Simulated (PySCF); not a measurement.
Property calculation of CH$_{5}$NSn

The run: property calculation of CH$_{5}$NSn, SMILES N=[CH][SnH3]. Method and program: r2SCAN/STO-3G, RKS (PySCF 2.14.0).

The geometry comes from this level: PBE0-D4/def2-TZVP.

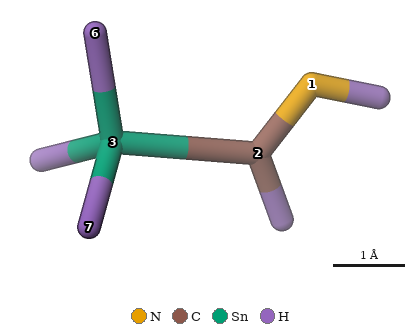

**Figure 1.** The structure as given in the input (stick view, seen at a tilt; atoms are numbered from 1 in the order of the input). Sticks mark near contacts. Bond lengths as drawn: C–H 1.10 Å, C–N 1.26 Å, C–Sn 2.16 Å, H–N 1.02 Å and H–Sn 1.70 to 1.71 Å.

### Input (calc.py)
```python
from pyscf import gto, dft

mol = gto.M(
    atom='''
N     -1.283900     0.969700    -0.850700
C     -0.461800     0.008800    -0.832800
Sn     0.756200    -0.274900     0.925600
H     -1.804200     1.006400    -1.731800
H     -0.344400    -0.685900    -1.678600
H      0.349700     0.917900     2.066200
H      2.404800    -0.160500     0.490100
H      0.475500    -1.838400     1.556200
''',
    basis='sto-3g',
    max_memory=1860,
    verbose=3,
    charge=0,
)

mf = dft.RKS(mol, xc='r2scan')
mf.grids.level = 4
mf.conv_tol = 1e-10
mf.kernel()
if not mf.converged:
    mf = mf.newton().run(mf.mo_coeff, mf.mo_occ)

e_final = mf.e_tot
print('Final energy', e_final)
dip = mf.dip_moment()
pop, q = mf.mulliken_pop()
quad = mf.quad_moment()
```

Run on 1 thread of Arm Neoverse V2, 24 GiB of memory available, shared host.

Command:
```bash
OMP_NUM_THREADS=1 python calc.py
```

### What the program printed
```
converged SCF energy = -6060.08431330908
Final energy -6060.084313309084
Dipole moment(X, Y, Z, Debye):  0.57972, -1.18583, -0.76160
 ** Mulliken pop  **
pop of  0 N 1s            1.99574
pop of  0 N 2s            1.70480
pop of  0 N 2px           1.06133
pop of  0 N 2py           1.26021
pop of  0 N 2pz           1.29538
pop of  1 C 1s            1.99202
pop of  1 C 2s            1.25375
pop of  1 C 2px           0.94861
pop of  1 C 2py           0.90560
pop of  1 C 2pz           1.04239
pop of  2 Sn 1s           2.00000
pop of  2 Sn 2s           1.99965
pop of  2 Sn 3s           1.99804
pop of  2 Sn 4s           2.00599
pop of  2 Sn 5s           1.17791
pop of  2 Sn 2px          2.00006
pop of  2 Sn 2py          2.00006
pop of  2 Sn 2pz          2.00006
pop of  2 Sn 3px          1.99802
pop of  2 Sn 3py          1.99805
pop of  2 Sn 3pz          1.99801
pop of  2 Sn 4px          1.99354
pop of  2 Sn 4py          1.99383
pop of  2 Sn 4pz          1.99335
pop of  2 Sn 5px          0.76055
pop of  2 Sn 5py          0.79102
pop of  2 Sn 5pz          0.74010
pop of  2 Sn 3dxy         1.99984
pop of  2 Sn 3dyz         1.99911
pop of  2 Sn 3dz^2        1.99959
pop of  2 Sn 3dxz         1.99935
pop of  2 Sn 3dx2-y2      1.99890
pop of  2 Sn 4dxy         1.99550
pop of  2 Sn 4dyz         1.97546
pop of  2 Sn 4dz^2        1.98844
pop of  2 Sn 4dxz         1.98176
pop of  2 Sn 4dx2-y2      1.96926
pop of  3 H 1s            0.83570
pop of  4 H 1s            0.94817
pop of  5 H 1s            1.12841
pop of  6 H 1s            1.13617
pop of  7 H 1s            1.13628
 ** Mulliken atomic charges  **
charge of    0N =     -0.31746
charge of    1C =     -0.14237
charge of    2Sn =      0.64455
charge of    3H =      0.16430
charge of    4H =      0.05183
charge of    5H =     -0.12841
charge of    6H =     -0.13617
charge of    7H =     -0.13628
Traceless quadrupole moment (Debye*A):
```

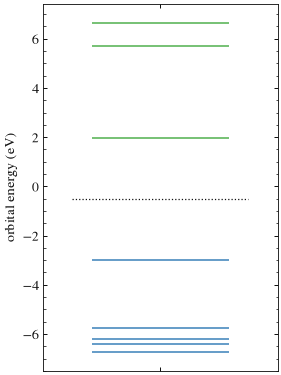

**Figure 2.** Orbital energies near the frontier; the dotted line parts filled from empty levels, and levels within 0.02 eV of each other stand side by side. Highest filled −2.99 eV, lowest empty 1.96 eV, 4.95 eV apart.

### Summary

```tsv
quantity	value
outcome	converged
total energy	−6060.084313 hartree
basis functions	42
HOMO	−2.99 eV
LUMO	1.96 eV
dipole moment	1.52 D
wall time	8.7 s
peak memory	0.29 GiB
```

The record of the run, not the program, notes: no relativistic term for heavy atoms.
